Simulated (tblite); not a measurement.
C2H9AlOSi: geometry relaxation

- system: C2H9AlOSi, SMILES [CH3][Al]([CH3])[O][SiH3]
- method: GFN2-xTB geometry optimisation, gas phase (tblite 0.8.0)

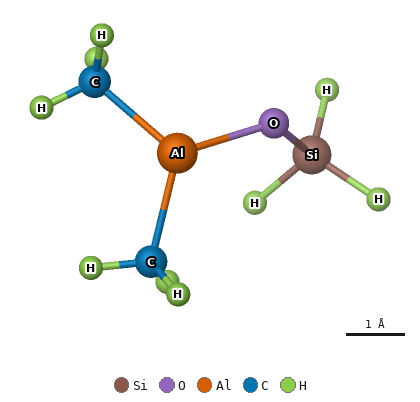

*The structure as given in the input (ball-and-stick view, seen at a tilt). Sticks mark near contacts.*

Results in brief

| quantity | value |
| --- | --- |
| outcome | converged |
| total energy | −430.8135 eV |
| hardware | 1 CPU thread, shared host |
| wall time | 1.8 s |
| peak memory | 0.17 GiB |

Input file
```
{"job": {"kind": "relax", "xc": "GFN2-xTB", "basis": "xTB"}, "charge": 0, "multiplicity": 1}
Si     1.990086     1.200173     0.213065
O      0.620719     0.430666     1.054333
Al    -0.696500    -0.640256     0.224010
C     -0.042349    -1.900874    -1.103413
C     -2.344728     0.228936    -0.190064
H      1.936773     2.596096     0.424806
H      3.199091     0.650659     0.667989
H      1.871474     0.930906    -1.199005
H     -0.840104    -2.177504    -1.728708
H      0.334690    -2.752731    -0.638898
H      0.701892    -1.475760    -1.680196
H     -2.902757     0.343294     0.710071
H     -2.161380     1.176640    -0.571805
H     -2.906271    -0.326517    -0.863988
```

The first line tells a small driver script what to run in tblite; the rest is the geometry in Å.

Launch command:
```bash
OMP_NUM_THREADS=1 python <driver script> task.json out
```

What the program printed
```
step      E/eV     max force
  0    -429.16382    3.749
  1    -429.79641    2.738
  2    -430.08752    1.189
  3    -430.12888    0.687
  4    -430.21317    1.015
  5    -430.26262    0.894
  6    -430.31168    0.469
  7    -430.33164    0.425
  8    -430.34874    0.460
  9    -430.36535    0.398
 10    -430.37890    0.413
 11    -430.39216    0.445
 12    -430.40818    0.401
 13    -430.42599    0.421
 14    -430.44131    0.466
 15    -430.45590    0.423
 16    -430.47782    0.458
 17    -430.51186    0.620
 18    -430.54352    0.568
 19    -430.57389    0.454
 20    -430.60956    0.543
 21    -430.63622    0.812
 22    -430.66608    0.853
 23    -430.69088    0.757
 24    -430.71060    0.299
 25    -430.72448    0.343
 26    -430.73243    0.280
 27    -430.74019    0.269
 28    -430.74739    0.205
 29    -430.75220    0.228
 30    -430.75761    0.206
 31    -430.76465    0.232
 32    -430.77270    0.237
 33    -430.77896    0.194
 34    -430.78270    0.144
 35    -430.78508    0.138
 36    -430.78761    0.141
 37    -430.79109    0.144
 38    -430.79390    0.085
 39    -430.79512    0.073
 40    -430.79596    0.066
 41    -430.79673    0.070
 42    -430.79759    0.088
 43    -430.79827    0.078
 44    -430.79868    0.041
 45    -430.79893    0.041
 46    -430.79917    0.041
 47    -430.79951    0.055
 48    -430.79994    0.063
 49    -430.80036    0.048
 50    -430.80068    0.039
 51    -430.80099    0.047
 52    -430.80149    0.078
 53    -430.80242    0.107
 54    -430.80396    0.120
 55    -430.80579    0.097
 56    -430.80715    0.077
 57    -430.80802    0.075
 58    -430.80884    0.070
 59    -430.80965    0.059
 60    -430.81032    0.053
 61    -430.81073    0.039
 62    -430.81099    0.036
 63    -430.81122    0.036
 64    -430.81147    0.043
 65    -430.81173    0.046
 66    -430.81200    0.044
 67    -430.81222    0.033
 68    -430.81236    0.023
 69    -430.81242    0.017
 70    -430.81245    0.017
 71    -430.81250    0.019
 72    -430.81255    0.019
 73    -430.81259    0.017
 74    -430.81263    0.015
 75    -430.81267    0.016
 76    -430.81272    0.015
 77    -430.81276    0.015
 78    -430.81279    0.010
 79    -430.81281    0.009
 80    -430.81282    0.009
 81    -430.81283    0.010
 82    -430.81285    0.011
 83    -430.81288    0.012
 84    -430.81291    0.017
 85    -430.81295    0.019
 86    -430.81300    0.019
 87    -430.81305    0.014
 88    -430.81308    0.013
 89    -430.81310    0.014
 90    -430.81313    0.014
 91    -430.81317    0.015
 92    -430.81321    0.017
 93    -430.81326    0.017
 94    -430.81331    0.023
 95    -430.81337    0.023
 96    -430.81341    0.017
 97    -430.81344    0.016
 98    -430.81346    0.011
 99    -430.81347    0.008
```

Trajectory as extended XYZ (Å, eV, eV/Å), 8 of the 26 frames kept, from step=0 to step=99
```
14
Properties=species:S:1:pos:R:3:forces:R:3 step=0 energy=-429.16382
Si    1.9901    1.2002    0.2131   -2.9830  -1.5670   1.1130
O     0.6207    0.4307    1.0543    0.5810  -0.2810  -2.5080
Al   -0.6965   -0.6403    0.2240    2.9730   2.0870   0.9300
C    -0.0423   -1.9009   -1.1034   -0.9350   0.2320   1.1620
C    -2.3447    0.2289   -0.1901    0.0340  -0.4690   1.4380
H     1.9368    2.5961    0.4248   -0.2300   0.9980   0.3130
H     3.1991    0.6507    0.6680    1.0150  -0.6240   0.6160
H     1.8715    0.9309   -1.1990   -0.1150  -0.0860  -0.4890
H    -0.8401   -2.1775   -1.7287   -1.0490  -0.4820  -0.8930
H     0.3347   -2.7527   -0.6389    0.8390  -1.7620   0.5840
H     0.7019   -1.4758   -1.6802    1.5370   0.8550  -1.1060
H    -2.9028    0.3433    0.7101   -0.8490   0.3130   0.7890
H    -2.1614    1.1766   -0.5718    0.2900   1.7250  -0.7090
H    -2.9063   -0.3265   -0.8640   -1.1090  -0.9380  -1.2420
14
Properties=species:S:1:pos:R:3:forces:R:3 step=16 energy=-430.47782
Si    2.0204    1.2090    0.1822    0.1460   0.1370   0.0210
O     0.6937    0.4097    0.6217   -0.3820  -0.2520   0.0220
Al   -0.6110   -0.4922    0.0544    0.0460   0.1300  -0.2990
C     0.0197   -2.0249   -1.0887   -0.0750  -0.1050  -0.1100
C    -2.4238    0.3564   -0.0557   -0.0490  -0.0720  -0.0380
H     1.8021    2.5709    0.6080    0.0120   0.3890   0.1090
H     3.1359    0.5753    0.8472    0.2790  -0.1370   0.1370
H     2.1125    1.1226   -1.2679    0.1350   0.0400  -0.2200
H    -0.8119   -2.3398   -1.7269    0.0370  -0.0990   0.0080
H     0.4332   -2.9301   -0.6290   -0.1290   0.1320   0.1080
H     0.8081   -1.6659   -1.7680   -0.1460   0.0660   0.1640
H    -3.0651    0.4702    0.8221    0.1450  -0.1130   0.0840
H    -2.4130    1.3425   -0.5383    0.1610  -0.1370   0.0410
H    -2.9401   -0.3198   -0.7431   -0.1790   0.0210  -0.0290
14
Properties=species:S:1:pos:R:3:forces:R:3 step=28 energy=-430.74739
Si    2.1131    1.3160    0.1872   -0.0040   0.0110   0.0110
O     0.7257    0.4740    0.0676   -0.1460   0.0020  -0.0450
Al   -0.6612   -0.4317   -0.3116   -0.0430  -0.0060  -0.0320
C    -0.0788   -2.1531   -1.1523    0.0710  -0.0100  -0.0060
C    -2.4987    0.3400   -0.0509   -0.0710   0.0390   0.0030
H     1.7912    2.6012    0.8033   -0.0290   0.0360   0.0390
H     3.0663    0.5534    0.9955   -0.0640  -0.0480   0.0310
H     2.6339    1.4983   -1.1688   -0.0020   0.0080  -0.0410
H    -0.7521   -2.7103   -1.8004   -0.1930   0.0590   0.0320
H     0.3089   -2.8672   -0.4212   -0.0070   0.0170   0.0830
H     0.7799   -1.8677   -1.7666    0.1140  -0.0080  -0.0620
H    -2.8666    0.3957    0.9803    0.1740  -0.0530  -0.0160
H    -2.5496    1.3641   -0.4373    0.0890   0.0260   0.0040
H    -3.2513   -0.2289   -0.6066    0.1120  -0.0730  -0.0020
14
Properties=species:S:1:pos:R:3:forces:R:3 step=44 energy=-430.79868
Si    2.0853    1.3690    0.1891    0.0010   0.0070  -0.0010
O     0.6932    0.5864   -0.1117   -0.0210  -0.0190  -0.0120
Al   -0.6328   -0.3964   -0.4672    0.0200  -0.0330  -0.0020
C    -0.0765   -2.1781   -1.1735   -0.0170  -0.0050  -0.0060
C    -2.4436    0.3352   -0.0717   -0.0060   0.0060  -0.0020
H     1.7375    2.6149    0.8739    0.0080   0.0070  -0.0080
H     2.8919    0.4868    1.0341    0.0270   0.0210   0.0220
H     2.7358    1.6074   -1.1024   -0.0090   0.0250   0.0200
H    -0.8351   -2.7263   -1.7329   -0.0330   0.0050  -0.0050
H     0.2427   -2.8299   -0.3543    0.0150  -0.0010  -0.0180
H     0.7940   -2.0526   -1.8261   -0.0070  -0.0230   0.0110
H    -2.6465    0.3236    1.0036    0.0070   0.0270   0.0040
H    -2.5395    1.3764   -0.3955    0.0080   0.0020   0.0150
H    -3.2457   -0.2326   -0.5472    0.0080  -0.0180  -0.0190
14
Properties=species:S:1:pos:R:3:forces:R:3 step=56 energy=-430.80715
Si    2.0800    1.4156    0.2189    0.0340   0.0400  -0.0090
O     0.7406    0.5515   -0.1046    0.0050   0.0220  -0.0040
Al   -0.5872   -0.4243   -0.4729    0.0220  -0.0290   0.0350
C    -0.1229   -2.2246   -1.1958   -0.0190  -0.0530   0.0060
C    -2.3880    0.3308   -0.0798   -0.0250  -0.0050   0.0390
H     1.6945    2.6606    0.8854   -0.0740  -0.0110   0.0160
H     2.9161    0.5932    1.0938    0.0230  -0.0130  -0.0090
H     2.7256    1.7097   -1.0626    0.0120  -0.0360  -0.0040
H    -0.9464   -2.7288   -1.7042   -0.0280   0.0370  -0.0370
H     0.1988   -2.9007   -0.3984    0.0340   0.0190   0.0370
H     0.7145   -2.1611   -1.8970    0.0020   0.0040  -0.0180
H    -2.6004    0.3393    0.9929    0.0470   0.0220   0.0390
H    -2.4734    1.3690   -0.4162   -0.0280  -0.0280  -0.0200
H    -3.1911   -0.2466   -0.5415   -0.0060   0.0320  -0.0700
14
Properties=species:S:1:pos:R:3:forces:R:3 step=72 energy=-430.81255
Si    2.0796    1.4470    0.2352    0.0050   0.0040   0.0000
O     0.7762    0.5315   -0.0981   -0.0060  -0.0170  -0.0030
Al   -0.5528   -0.4448   -0.4607    0.0030  -0.0050   0.0000
C    -0.1483   -2.2521   -1.2032   -0.0040  -0.0030   0.0040
C    -2.3521    0.3272   -0.0816   -0.0140   0.0050   0.0070
H     1.6058    2.6636    0.8975   -0.0080   0.0020  -0.0040
H     2.9504    0.6650    1.1147   -0.0020  -0.0100   0.0050
H     2.7339    1.7455   -1.0405   -0.0040   0.0050  -0.0020
H    -1.0168   -2.7083   -1.6830    0.0050   0.0000   0.0000
H     0.1825   -2.9464   -0.4249    0.0030   0.0080   0.0000
H     0.6574   -2.2143   -1.9426    0.0000   0.0050  -0.0020
H    -2.5655    0.3571    0.9910    0.0140   0.0070   0.0000
H    -2.4325    1.3582   -0.4390    0.0050   0.0050   0.0010
H    -3.1572   -0.2455   -0.5465    0.0030  -0.0050  -0.0070
14
Properties=species:S:1:pos:R:3:forces:R:3 step=84 energy=-430.81291
Si    2.0752    1.4481    0.2373    0.0000   0.0010   0.0000
O     0.7841    0.5204   -0.1092   -0.0040  -0.0040   0.0010
Al   -0.5496   -0.4495   -0.4680   -0.0100   0.0080  -0.0010
C    -0.1519   -2.2586   -1.2064   -0.0040   0.0130   0.0090
C    -2.3435    0.3326   -0.0817    0.0050  -0.0020  -0.0020
H     1.5809    2.6578    0.8966   -0.0020   0.0060   0.0050
H     2.9423    0.6686    1.1228    0.0020  -0.0010  -0.0010
H     2.7355    1.7615   -1.0318    0.0000  -0.0040  -0.0020
H    -1.0228   -2.7178   -1.6775   -0.0060  -0.0110  -0.0060
H     0.1854   -2.9463   -0.4255    0.0100  -0.0050  -0.0050
H     0.6480   -2.2209   -1.9518    0.0080  -0.0060  -0.0030
H    -2.5457    0.3669    0.9927    0.0020   0.0020   0.0070
H    -2.4252    1.3628   -0.4411    0.0060  -0.0020  -0.0050
H    -3.1521   -0.2418   -0.5382   -0.0060   0.0040   0.0010
14
Properties=species:S:1:pos:R:3:forces:R:3 step=99 energy=-430.81347
Si    2.0588    1.4418    0.2419    0.0050   0.0010  -0.0020
O     0.7756    0.5037   -0.1038   -0.0030   0.0050   0.0020
Al   -0.5584   -0.4635   -0.4708    0.0010   0.0010   0.0010
C    -0.1446   -2.2672   -1.2141   -0.0020  -0.0050  -0.0020
C    -2.3396    0.3439   -0.0800   -0.0070   0.0020   0.0030
H     1.5575    2.6504    0.8996    0.0000  -0.0040  -0.0020
H     2.9332    0.6713    1.1282   -0.0020  -0.0020   0.0020
H     2.7166    1.7542   -1.0289    0.0000   0.0020   0.0020
H    -1.0104   -2.7490   -1.6726   -0.0010   0.0000   0.0030
H     0.2214   -2.9448   -0.4368    0.0030   0.0000  -0.0030
H     0.6445   -2.2143   -1.9707   -0.0020   0.0030   0.0020
H    -2.5233    0.4049    0.9970    0.0030   0.0000  -0.0010
H    -2.4005    1.3692   -0.4578    0.0010  -0.0010  -0.0040
H    -3.1701   -0.2170   -0.5131    0.0020  -0.0030  -0.0010
```

Hardware used: one thread of Intel Xeon Platinum 8259CL. The machine was shared with other jobs.
